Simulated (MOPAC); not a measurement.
**Geometry relaxation of CH$_{6}$FNOSi (part 1 of 3)**

- system: CH$_{6}$FNOSi, SMILES NC(F)O[SiH3]
- method: MNDOD, closed shell (MOPAC 23.2.5)

The atoms were displaced at random from an optimised geometry.

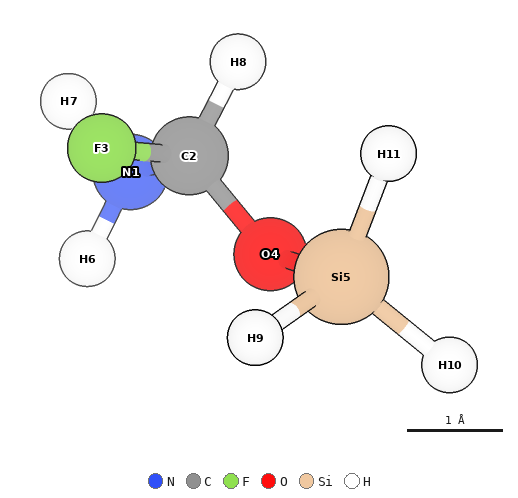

Fig. 1: The structure as given in the input (ball-and-stick view, seen at a tilt; atoms are numbered from 1 in the order of the input).

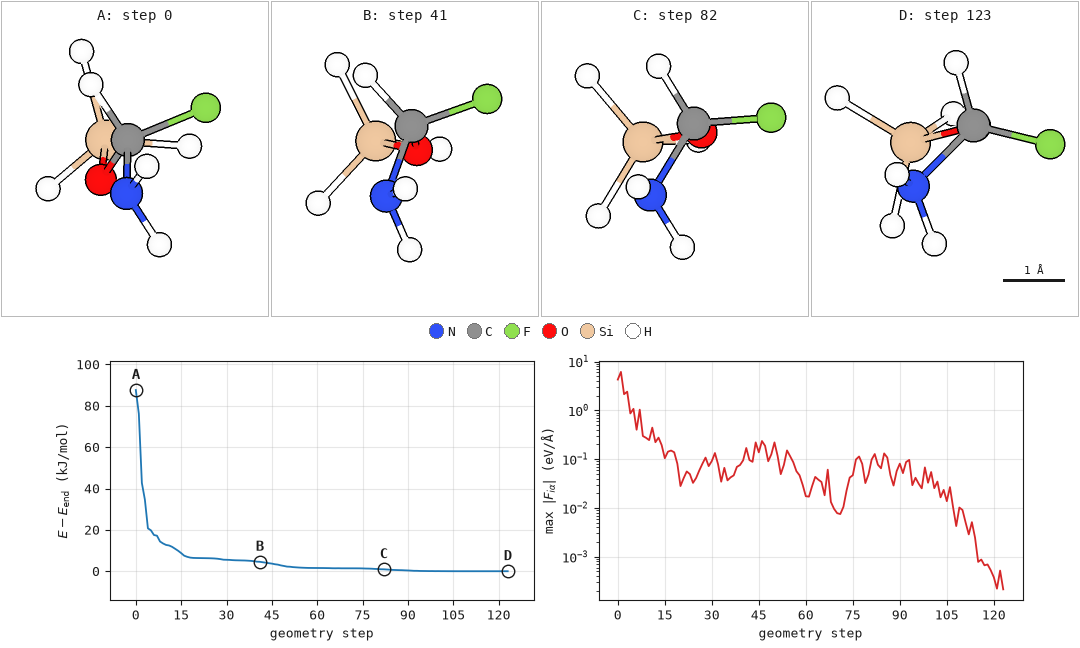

Fig. 2: Frames of the relaxation (ball-and-stick view, seen at an oblique angle) above the curves, on which the letters mark them (steps are counted from 0).

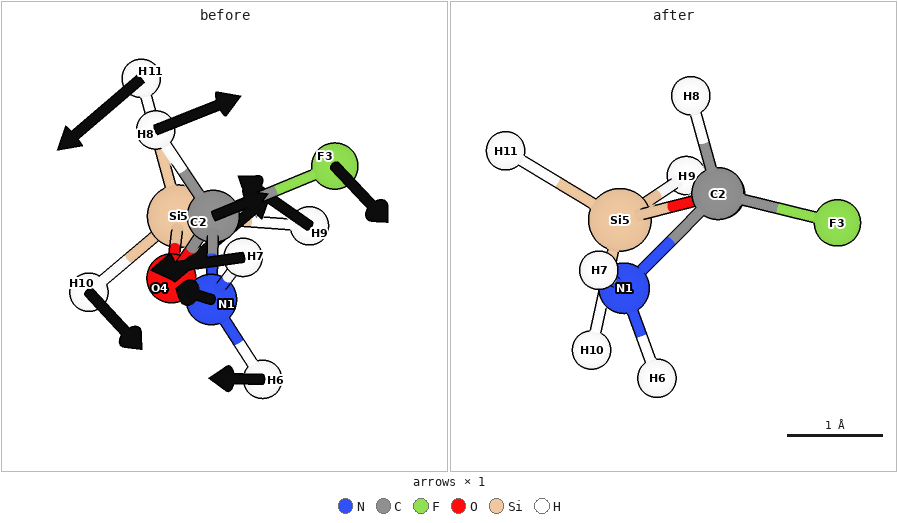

Fig. 3: Before (left) and after (right) the relaxation, at one scale (ball-and-stick view, seen at an oblique angle). The black arrows give the displacements, at true length. After 123 geometry steps the energy has fallen by 87.7 kJ/mol. The largest force component goes from 4.3 to 0.00021 eV/Å. O4 moves most after the best rigid fit: 1.38 Å. By element the largest moves are O 1.38 Å, H 1.18 Å, F 1.12 Å, N 0.65 Å, C 0.64 Å, Si 0.09 Å. Distances before and after: Si5–H11 1.505 → 1.413 Å, O4–Si5 1.645 → 1.731 Å, Si5–H10 1.494 → 1.412 Å, N1–C2 1.405 → 1.481 Å. Among the angles that change: C2–O4–Si5 122.8° → 140.1°, F3–C2–H8 102.9° → 109.8°, O4–Si5–H9 112.3° → 105.7°. (Atoms are counted from 1 in the order of the input.)

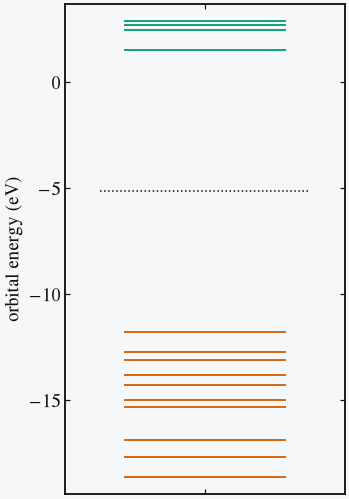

Fig. 4: Orbital energies near the frontier; the dotted line parts filled from empty levels, and levels within 0.02 eV of each other stand side by side. Highest filled −11.79 eV, lowest empty 1.52 eV, 13.31 eV apart.

The input that produced these results follows, with the program's output.

### The input (job.mop)
```
MNDOD CYCLES=300 BONDS CHARGE=0 DISP MULLIK EF GNORM=0.01 AUX(PRECISION=6) T=10M THREADS=1
CH6FNOSi

N     -0.143528    -1.358969     1.546027
C      0.282923    -0.711434     0.374539
F     -0.130474    -1.374335    -0.795418
O     -0.195729     0.562718     0.360549
Si    -0.064216     1.550050    -0.949049
H     -1.160855    -1.309433     1.620827
H      0.180650    -2.314233     1.588546
H      1.395503    -0.749233     0.303191
H     -1.094227     1.244749    -1.998370
H     -0.294489     2.935323    -0.437927
H      1.294562     1.433813    -1.584508
```

Command:
```bash
mopac job.mop
```

### What the program printed
```
MOPAC v23.2.5
MNDOD CALCULATION RESULTS

 *  MNDOD      - The MNDOD Hamiltonian to be used
 *
 *
 *
 *                 CHARGE ON SYSTEM = 0
 *
 *
 *
 *  EF         - USE EF ROUTINE FOR MINIMUM SEARCH
 *  THREADS=1  - MULTI-THREADING NOT USED
 *  CYCLES=    - DO A MAXIMUM OF 300 STEPS
 *  GNORM      - EXIT WHEN GRADIENT NORM DROPS BELOW 0.010
 *  AUX        - OUTPUT AUXILIARY INFORMATION
 *  DISP       - PRINT DISPERSION AND HYDROGEN BOND ENERGIES
 *  BONDS      - FINAL BOND-ORDER MATRIX TO BE PRINTED
 *  MULLIK     - THE MULLIKEN ANALYSIS TO BE PERFORMED
MNDOD CYCLES=300 BONDS CHARGE=0 DISP MULLIK EF GNORM=0.01 AUX(PRECISION=6) T=10M THREADS=1
 CH6FNOSi

   ATOM   CHEMICAL          X               Y               Z
  NUMBER   SYMBOL      (ANGSTROMS)     (ANGSTROMS)     (ANGSTROMS)

     1       N         -0.14352800  *  -1.35896900  *   1.54602700  *
     2       C          0.28292300  *  -0.71143400  *   0.37453900  *
     3       F         -0.13047400  *  -1.37433500  *  -0.79541800  *
     4       O         -0.19572900  *   0.56271800  *   0.36054900  *
     5      Si         -0.06421600  *   1.55005000  *  -0.94904900  *
     6       H         -1.16085500  *  -1.30943300  *   1.62082700  *
     7       H          0.18065000  *  -2.31423300  *   1.58854600  *
     8       H          1.39550300  *  -0.74923300  *   0.30319100  *
     9       H         -1.09422700  *   1.24474900  *  -1.99837000  *
    10       H         -0.29448900  *   2.93532300  *  -0.43792700  *
    11       H          1.29456200  *   1.43381300  *  -1.58450800  *

          CARTESIAN COORDINATES

    NO.       ATOM           X           Y           Z

     1         N         -0.1435     -1.3590      1.5460
     2         C          0.2829     -0.7114      0.3745
     3         F         -0.1305     -1.3743     -0.7954
     4         O         -0.1957      0.5627      0.3605
     5        Si         -0.0642      1.5501     -0.9490
     6         H         -1.1609     -1.3094      1.6208
     7         H          0.1806     -2.3142      1.5885
     8         H          1.3955     -0.7492      0.3032
     9         H         -1.0942      1.2447     -1.9984
    10         H         -0.2945      2.9353     -0.4379
    11         H          1.2946      1.4338     -1.5845

           Empirical Formula: C H6 N O F Si  =    11 atoms

      MOLECULAR POINT GROUP   :   C1

      RHF CALCULATION, NO. OF DOUBLY OCCUPIED LEVELS = 16

          Geometry optimization using EF

          DIAGONAL MATRIX USED AS START HESSIAN

 CYCLE:     1 TIME:   0.000 TIME LEFT: 10.00M  GRAD.:   200.897 HEAT: -90.54922
 CYCLE:     2 TIME:   0.008 TIME LEFT: 10.00M  GRAD.:   222.055 HEAT: -93.29994
 CYCLE:     3 TIME:   0.008 TIME LEFT: 10.00M  GRAD.:   105.332 HEAT: -101.2891
 CYCLE:     4 TIME:   0.008 TIME LEFT: 10.00M  GRAD.:   104.197 HEAT: -103.2262
 CYCLE:     5 TIME:   0.000 TIME LEFT: 10.00M  GRAD.:    33.250 HEAT: -106.5415
 CYCLE:     6 TIME:   0.008 TIME LEFT: 10.00M  GRAD.:    40.471 HEAT: -106.7726
 CYCLE:     7 TIME:   0.008 TIME LEFT: 10.00M  GRAD.:    23.477 HEAT: -107.3115
 CYCLE:     8 TIME:   0.008 TIME LEFT: 10.00M  GRAD.:    45.048 HEAT: -107.3917
 CYCLE:     9 TIME:   0.000 TIME LEFT: 10.00M  GRAD.:    15.991 HEAT: -108.0597
 CYCLE:    10 TIME:   0.008 TIME LEFT: 10.00M  GRAD.:    15.546 HEAT: -108.2893
[... 104 lines of further cycles ...]
 CYCLE:   115 TIME:   0.000 TIME LEFT:  9.99M  GRAD.:     0.094 HEAT: -111.4989
 CYCLE:   116 TIME:   0.008 TIME LEFT:  9.99M  GRAD.:     0.046 HEAT: -111.4989
 CYCLE:   117 TIME:   0.008 TIME LEFT:  9.99M  GRAD.:     0.044 HEAT: -111.4989
 CYCLE:   118 TIME:   0.000 TIME LEFT:  9.99M  GRAD.:     0.040 HEAT: -111.4989
 CYCLE:   119 TIME:   0.008 TIME LEFT:  9.99M  GRAD.:     0.035 HEAT: -111.4989
 CYCLE:   120 TIME:   0.000 TIME LEFT:  9.99M  GRAD.:     0.028 HEAT: -111.4989
 CYCLE:   121 TIME:   0.008 TIME LEFT:  9.99M  GRAD.:     0.023 HEAT: -111.4989
 CYCLE:   122 TIME:   0.000 TIME LEFT:  9.99M  GRAD.:     0.013 HEAT: -111.4989
 CYCLE:   123 TIME:   0.008 TIME LEFT:  9.99M  GRAD.:     0.028 HEAT: -111.4989
 CYCLE:   124 TIME:   0.000 TIME LEFT:  9.99M  GRAD.:     0.012 HEAT: -111.4989

 HEAT OF FORMATION IS ESSENTIALLY STATIONARY

 -------------------------------------------------------------------------------
 MNDOD CYCLES=300 BONDS CHARGE=0 DISP MULLIK EF GNORM=0.01 AUX(PRECISION=6) T=10M THREADS=1
 CH6FNOSi

     GEOMETRY OPTIMISED USING EIGENVECTOR FOLLOWING (EF).
     SCF FIELD WAS ACHIEVED

                              MNDOD CALCULATION

          FINAL HEAT OF FORMATION =       -111.49892 KCAL/MOL =    -466.51148 KJ/MOL

          TOTAL ENERGY            =     -30202.34020 KCAL/MOL = ELECTRONIC ENERGY + CORE-CORE REPULSION
          ENERGY OF ATOMS         =      30090.84128 KCAL/MOL
                              SUM =       -111.49892 KCAL/MOL
          DISPERSION ENERGY       =          0.00000 KCAL/MOL
                              SUM =       -111.49892 KCAL/MOL = FINAL HEAT OF FORMATION

          TOTAL ENERGY            =      -1309.67175 EV
          ELECTRONIC ENERGY       =      -3890.20615 EV
          CORE-CORE REPULSION     =       2580.53440 EV
          COSMO AREA              =        131.48 SQUARE ANGSTROMS
          COSMO VOLUME            =        120.92 CUBIC ANGSTROMS

          GRADIENT NORM           =          0.01197          =       0.00361 PER ATOM
          IONIZATION POTENTIAL    =         11.788738 EV
          HOMO LUMO ENERGIES (EV) =        -11.789  1.517
          NO. OF FILLED LEVELS    =         16
          MOLECULAR WEIGHT        =         95.1484         POINT GROUP:  C1

          MOLECULAR DIMENSIONS (Angstroms)

            Atom       Atom       Distance
            H     9    H     7     5.46524
            F     3    H    11     3.96755
            H     8    H    10     3.30638

          SCF CALCULATIONS        =        143

          WALL-CLOCK TIME         =      0.648 SECONDS
          COMPUTATION TIME        =      0.523 SECONDS

   ATOM   CHEMICAL          X               Y               Z
  NUMBER   SYMBOL      (ANGSTROMS)     (ANGSTROMS)     (ANGSTROMS)

     1       N          0.05404530  *  -0.70806190  *   1.47582839  *
     2       C          0.32116648  *  -1.01186414  *   0.05121032  *
     3       F         -0.41771617  *  -2.06218932  *  -0.38565535  *
     4       O         -0.05757673  *   0.07571076  *  -0.72560966  *
     5      Si         -0.14593540  *   1.80245410  *  -0.63940755  *
     6       H         -0.91327553  *  -0.82167653  *   1.73622181  *
     7       H          0.58449689  *  -1.31884287  *   2.07481843  *
     8       H          1.42661502  *  -1.23559420  *  -0.08744952  *
     9       H         -0.36705995  *   2.23955460  *  -1.96265024  *
    10       H         -1.21302913  *   2.22963172  *   0.18048234  *
    11       H          1.06289152  *   2.35288322  *  -0.15787376  *

                             CARTESIAN COORDINATES

   1    N        0.054045299    -0.708061900     1.475828389
   2    C        0.321166478    -1.011864143     0.051210319
   3    F       -0.417716168    -2.062189322    -0.385655352
   4    O       -0.057576734     0.075710763    -0.725609656
   5   Si       -0.145935398     1.802454102    -0.639407550
   6    H       -0.913275526    -0.821676531     1.736221809
   7    H        0.584496889    -1.318842868     2.074818432
   8    H        1.426615021    -1.235594200    -0.087449524
   9    H       -0.367059955     2.239554600    -1.962650242
  10    H       -1.213029127     2.229631716     0.180482336
  11    H        1.062891522     2.352883221    -0.157873765

           Empirical Formula: C H6 N O F Si  =    11 atoms

      MOLECULAR POINT GROUP   :   C1

                  EIGENVALUES
 -47.69047 -40.84535 -34.29568 -24.87228 -20.16221 -18.90077 -18.64093 -17.65344
 -16.86331 -15.32915 -14.97035 -14.26246 -13.79976 -13.08981 -12.71651 -11.78874
   1.51656   2.48277   2.68832   2.88580   3.26039   3.44755   4.27670   4.96562
   5.32951   5.76250  12.50490  12.77214  13.51257  13.57490  14.60993

              NET ATOMIC CHARGES AND DIPOLE CONTRIBUTIONS

  ATOM NO.   TYPE          CHARGE      No. of ELECS.   s-Pop       p-Pop       d-Pop
    1          N          -0.353030        5.3530     1.61575     3.73729
    2          C           0.519161        3.4808     1.18264     2.29819
    3          F          -0.247727        7.2477     1.89136     5.35637
    4          O          -0.551049        6.5510     1.74975     4.80130
    5         Si           1.230062        2.7699     0.95352     1.51332     0.30309
    6          H           0.131906        0.8681     0.86809
    7          H           0.127432        0.8726     0.87257
    8          H           0.049690        0.9503     0.95031
    9          H          -0.297238        1.2972     1.29724
   10          H          -0.303144        1.3031     1.30314
   11          H          -0.306065        1.3061     1.30606
 DIPOLE           X         Y         Z       TOTAL
 POINT-CHG.     1.344     0.055     1.347     1.904
 HYBRID        -0.276    -0.919     0.251     0.992
 SUM            1.068    -0.864     1.598     2.108

          ATOMIC ORBITAL ELECTRON POPULATIONS

     Atom    s        px        py        pz      x^2-y^2     xz        z^2       yz        xy
    1  N   1.61575   1.10927   1.57793   1.05009
    2  C   1.18264   0.84587   0.68080   0.77153
    3  F   1.89136   1.81577   1.62792   1.91268
    4  O   1.74975   1.82263   1.33045   1.64822
    5 Si   0.95352   0.56334   0.39253   0.55746   0.06194   0.03391   0.04419   0.07721   0.08583
    6  H   0.86809
    7  H   0.87257
    8  H   0.95031
    9  H   1.29724
   10  H   1.30314
   11  H   1.30606

          BONDING CONTRIBUTION OF EACH M.O.

  0.9528  0.8550  1.2334  1.4296  1.7752  1.5531  1.3495  1.5315  1.5112  0.4947
  0.6288  1.2882  1.5995  1.3600  1.0522  0.5615 -1.8562 -2.0937 -1.6365 -1.8531
 -1.4109 -1.5326 -1.8883 -1.8130 -1.8632 -1.7711 -0.1143 -0.1465 -0.3728 -0.3874
 -0.4367

            (VALENCIES)   BOND ORDERS

     1  N     (2.968)     7  H 0.963     6  H 0.959     2  C 0.938     3  F 0.039     4  O 0.032     8  H 0.019
                          5 Si 0.018

     2  C     (3.750)     1  N 0.938     8  H 0.921     3  F 0.920     4  O 0.902     5 Si 0.050

     3  F     (1.031)     2  C 0.920     1  N 0.039     4  O 0.034     8  H 0.023     5 Si 0.012

     4  O     (2.043)     5 Si 1.011     2  C 0.902     3  F 0.034     1  N 0.032     8  H 0.022    11  H 0.014
                         10  H 0.013

     5 Si     (3.694)     4  O 1.011     9  H 0.871    10  H 0.864    11  H 0.862     2  C 0.050     1  N 0.018
                          3  F 0.012

     6  H     (0.983)     1  N 0.959

     7  H     (0.984)     1  N 0.963

     8  H     (0.998)     2  C 0.921     3  F 0.023     4  O 0.022     1  N 0.019

     9  H     (0.912)     5 Si 0.871    10  H 0.015    11  H 0.014

    10  H     (0.908)     5 Si 0.864     9  H 0.015    11  H 0.015     4  O 0.013

    11  H     (0.906)     5 Si 0.862    10  H 0.015     9  H 0.014     4  O 0.014

           MULLIKEN POPULATION ANALYSIS

        MULLIKEN POPULATIONS AND CHARGES

      NO.  ATOM   POPULATION      CHARGE
        1    N     5.475509     -0.475509
        2    C     3.464409      0.535591
        3    F     7.285651     -0.285651
        4    O     6.757736     -0.757736
        5   Si     1.945151      2.054849
        6    H     0.824483      0.175517
        7    H     0.826807      0.173193
        8    H     0.918549      0.081451
        9    H     1.494931     -0.494931
       10    H     1.501346     -0.501346
       11    H     1.505428     -0.505428

          Chemical-Potential Equalization

          Energy                    =                  NaN   kcal/mol
          Pot(1)                    =                  NaN   eV
          Dipole correction(1)      =                  NaN   au

 *                    *
 * JOB ENDED NORMALLY *
 *                    *

 TOTAL JOB TIME:             0.66 SECONDS

 == MOPAC DONE ==
```

### Trajectory as extended XYZ (Å, eV, eV/Å), 43 of the 124 frames kept, from step=0 to step=123
```
11
Properties=species:S:1:pos:R:3:forces:R:3 step=0 energy=-3.92659
N    -0.1435   -1.3590    1.5460   -1.6704  -1.1984   2.3096
C     0.2829   -0.7114    0.3745    1.6510  -2.3321  -2.7705
F    -0.1305   -1.3743   -0.7954   -0.2813   0.7476   0.8241
O    -0.1957    0.5627    0.3605   -1.0584  -0.1215   1.9502
Si   -0.0642    1.5500   -0.9490   -0.0139   4.0439  -4.2685
H    -1.1609   -1.3094    1.6208    0.4878  -0.5688   0.4778
H     0.1807   -2.3142    1.5885   -0.3457   0.0412   0.0986
H     1.3955   -0.7492    0.3032    1.2647   0.1278   0.3124
H    -1.0942    1.2447   -1.9984    1.0825   0.3756   1.0431
H    -0.2945    2.9353   -0.4379    0.2873  -1.3138  -0.6249
H     1.2946    1.4338   -1.5845   -1.4037   0.1984   0.6481
11
Properties=species:S:1:pos:R:3:forces:R:3 step=3 energy=-4.47631
N    -0.1472   -1.3812    1.5726   -0.8490  -1.0031   1.0966
C     0.2991   -0.7362    0.3609    1.6108  -0.9509  -0.3155
F    -0.1421   -1.3701   -0.7640   -0.3426  -0.4535  -0.5743
O    -0.1992    0.5475    0.3137   -0.4644  -0.4044   1.7335
Si   -0.0647    1.6081   -0.9750   -0.0206   1.4412  -2.4101
H    -1.1666   -1.3611    1.6578    0.6568  -0.2574   0.1552
H     0.1635   -2.3581    1.6104   -0.3890   0.7361  -0.0576
H     1.4491   -0.7536    0.3315   -0.2007   0.0461   0.2158
H    -1.0626    1.2661   -1.9552    0.3994   0.3542   0.1746
H    -0.2872    2.8988   -0.4725    0.0506   0.1950  -0.0777
H     1.2499    1.4532   -1.5451   -0.4513   0.2965   0.0595
```
